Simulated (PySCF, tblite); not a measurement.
# C9H9FO2: geometry, infrared bands and NMR shifts

Wanted: the infrared bands and NMR shifts of C9H9FO2 (`Cc1oc(C(=O)F)cc1C1CC1`), by calculation.

The runs use tblite 0.8.0 and PySCF 2.14.0, with density-fitted response routines of our own; the level of theory stands in each step. All values are computed, except where a source is named. Atoms count from 0, in the outputs and in this text.

## 1. Starting geometry

21 atoms, charge 0, multiplicity 1; geometry from: force field or distance geometry start.

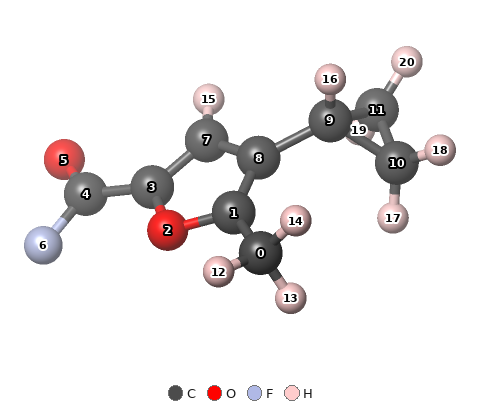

The starting geometry (carbon dark grey, oxygen red, fluorine light blue, hydrogen pink), atoms numbered.

## 2. Geometry optimisation with GFN2-xTB

What the job is given:

```
{"job": {"kind": "relax", "xc": "GFN2-xTB", "basis": "xTB"}, "charge": 0, "multiplicity": 1}
C      0.115200     2.183000    -1.063900
C      0.587900     0.970500    -0.398700
O      1.932900     0.686600    -0.513100
C      2.169500    -0.457900     0.168700
C      3.507600    -0.985400     0.217600
O      3.878600    -1.998900     0.781900
F      4.441900    -0.282400    -0.459200
C      1.004000    -0.923200     0.749800
C     -0.000200    -0.015900     0.369600
C     -1.497900    -0.084200     0.768300
C     -2.539700    -0.183700    -0.320400
C     -2.257100    -1.370400     0.557500
H      0.890900     2.942800    -1.114200
H     -0.219900     1.949900    -2.081800
H     -0.739200     2.632500    -0.517200
H      0.893400    -1.817300     1.363200
H     -1.749300     0.504600     1.646000
H     -2.218000    -0.238000    -1.353300
H     -3.471200     0.351000    -0.164500
H     -1.740500    -2.211700     0.112900
H     -2.998000    -1.634800     1.302000
```

The run is started by

```sh
$ OMP_NUM_THREADS=1 python probes_run.py task.json out
```

This one command runs all jobs of the session in turn.

**Question.** This job is followed by: GFN2-xTB harmonic vibrations, gas phase; GIAO PBE0/pcSseg-1 NMR shielding, non-relativistic, gas phase. Predict these results of the whole session: strongest single infrared mode (GFN2-xTB); zero-point energy (GFN2-xTB); ¹³C shifts against TMS (PBE0/pcSseg-1, means over atoms taken as alike); ¹H shifts against TMS (PBE0/pcSseg-1, means over atoms taken as alike); ¹⁷O shifts against H2O (PBE0/pcSseg-1); ¹⁹F shifts against CFCl3 (PBE0/pcSseg-1).

As calculated:

| quantity | value |
| --- | --- |
| strongest single infrared mode (GFN2-xTB) | 1812 cm⁻¹, 831 km/mol |
| zero-point energy (GFN2-xTB) | 99.2 kcal/mol |
| ¹³C shifts against TMS (PBE0/pcSseg-1, means over atoms taken as alike) | 166.0, 156.8, 142.5, 138.1, 134.0, 15.4, 8.3, 7.4 ppm |
| ¹H shifts against TMS (PBE0/pcSseg-1, means over atoms taken as alike) | 7.77, 2.58, 1.73, 0.86, 0.46 ppm |
| ¹⁷O shifts against H2O (PBE0/pcSseg-1) | 405.8, 313.6 ppm |
| ¹⁹F shifts against CFCl3 (PBE0/pcSseg-1) | 18.9 ppm |

Over 44 steps the energy fell by 0.206 eV; of the close pairs, C8–C9 changed most, 1.551 to 1.478 Å. The lowest mode is imaginary (36i cm⁻¹), so the xTB geometry is not a minimum. The strongest single mode, at 1812 cm⁻¹, moves mainly C4 and O5. Unscaled tight-binding wavenumbers are off by several per cent, some by more. Its intensities can rank the bands wrongly. At PBE0/pcSseg-1: The largest span, 529 ppm, is at O5, where the paramagnetic term is -472 ppm. NICS(1)zz of -23 ppm above the planar ring from C1 marks a diatropic (aromatic) ring current.

Wall time with 21 atoms in the input: PBE0/pcSseg-1 NMR shielding in PySCF, 59 s, on one thread of Intel Xeon Platinum 8488C. The hosts were shared with other jobs, which can slow a run.
